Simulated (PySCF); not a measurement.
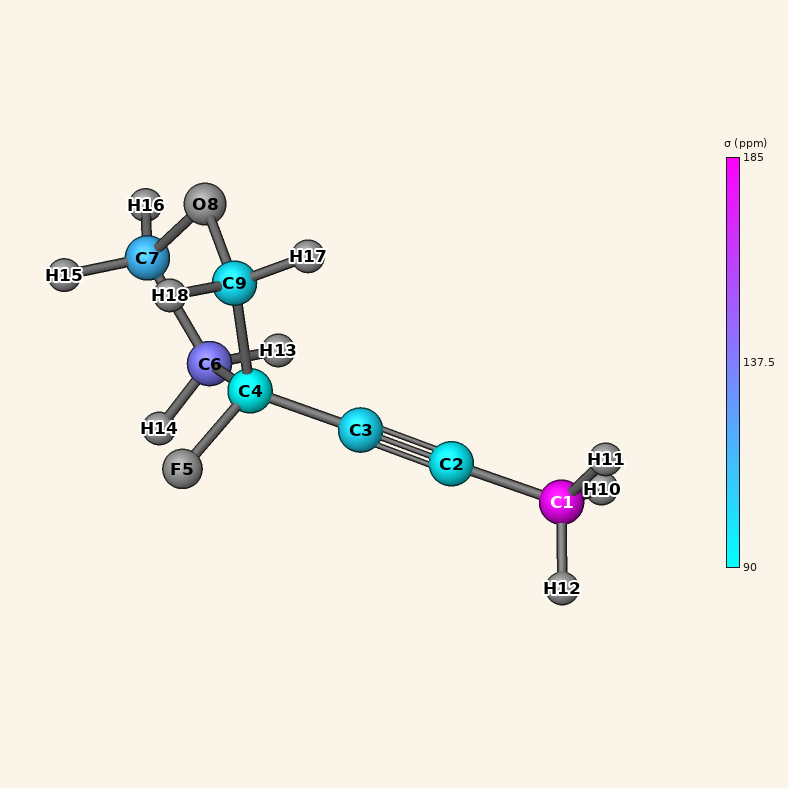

Atoms are coloured by their isotropic NMR shieldings (C only, the others grey). The geometry was computed by an optimisation with GFN2-xTB. No frequency run is at hand to confirm it as a minimum. Properties computed with GIAO PBE0/pcSseg-1 NMR shielding, non-relativistic, gas phase (PySCF 2.14.0).

Which C atom is the most shielded (lowest chemical shift)?

Answer. C1 (182.2 ppm).

Which C atom is the least shielded (highest chemical shift)?

Answer. C4 (90.1 ppm).

How wide is the range of C shifts?

Answer. 92.1 ppm.

List the isotropic NMR shieldings of the C atoms.

```csv
atom,σ (ppm)
C1,182.2
C2,94.8
C3,101.1
C4,90.1
C6,138.3
C7,114.7
C9,98.9
```

Time and hardware: the PBE0/pcSseg-1 NMR shielding run behind this (18 atoms in its input) needed 31 s of wall time on one thread of Arm Neoverse V1, with a peak memory of 0.86 GiB. The host was shared with other jobs, which can slow a run.
